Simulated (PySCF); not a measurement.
```yaml
atoms:
  - { symbol: C, position_ang: [-1.7168, -0.2889, 0.4999] }
  - { symbol: C, position_ang: [-0.9329, 0.4377, -0.5949] }
  - { symbol: C, position_ang: [0.5009, 0.3844, -0.3465] }
  - { symbol: C, position_ang: [1.6946, 0.9517, -0.2065] }
  - { symbol: P, position_ang: [1.7878, -0.7941, 0.1385] }
  - { symbol: H, position_ang: [-2.7775, -0.2608, 0.2700] }
  - { symbol: H, position_ang: [-1.5632, 0.1866, 1.4651] }
  - { symbol: H, position_ang: [-1.4085, -1.3313, 0.5666] }
  - { symbol: H, position_ang: [-1.2305, 1.4881, -0.6536] }
  - { symbol: H, position_ang: [-1.1474, -0.0297, -1.5611] }
  - { symbol: H, position_ang: [2.2225, 1.8805, -0.2692] }
  - { symbol: H, position_ang: [2.0541, -1.1012, 1.4555] }
  - { symbol: H, position_ang: [2.5125, -1.5227, -0.7814] }
```

Geometry: GFN2-xTB.

Computed with B3LYP/def2-SVPD, SCF density, gas phase (PySCF 2.14.0).

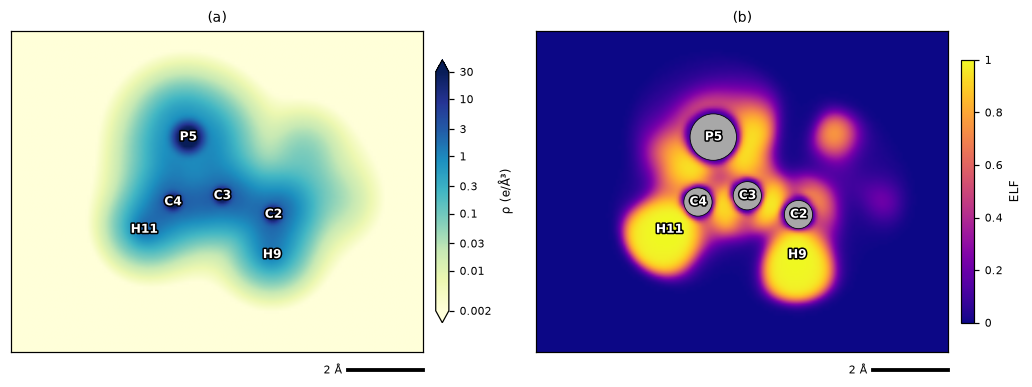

C4H8P (SMILES CCC1=C[PH2+]1) (charge +1). (a) total electron density; (b) electron localisation function on the plane of atoms P5, C4 and H11. Grey discs cover the atomic cores in the ELF map.

Q: Interpret the plot.

A: The section cuts through C, P and H sites. C–C (1.33 Å): the density is about 2.3 e/Å³ at the midpoint; the ELF peaks at about 0.90 between the atoms (a multiple bond). C–P (1.78 Å): ρ is about 1.1 e/Å³ halfway; the ELF peaks at about 0.80 between the atoms (a covalent bond). C–H (1.07 Å): ρ is about 2.1 e/Å³ halfway; the ELF climbs to about 1 towards the hydrogen, as it does in any bond to H (an ordinary covalent bond to hydrogen). C–C (1.46 Å): the density is about 1.8 e/Å³ at the midpoint; the ELF peaks at about 0.95 between the atoms, as expected for localised, covalent bonding.

The TDDFT B3LYP/def2-SVPD run behind this (13 atoms in its input) took 53 s of wall time on one thread (processor not recorded).
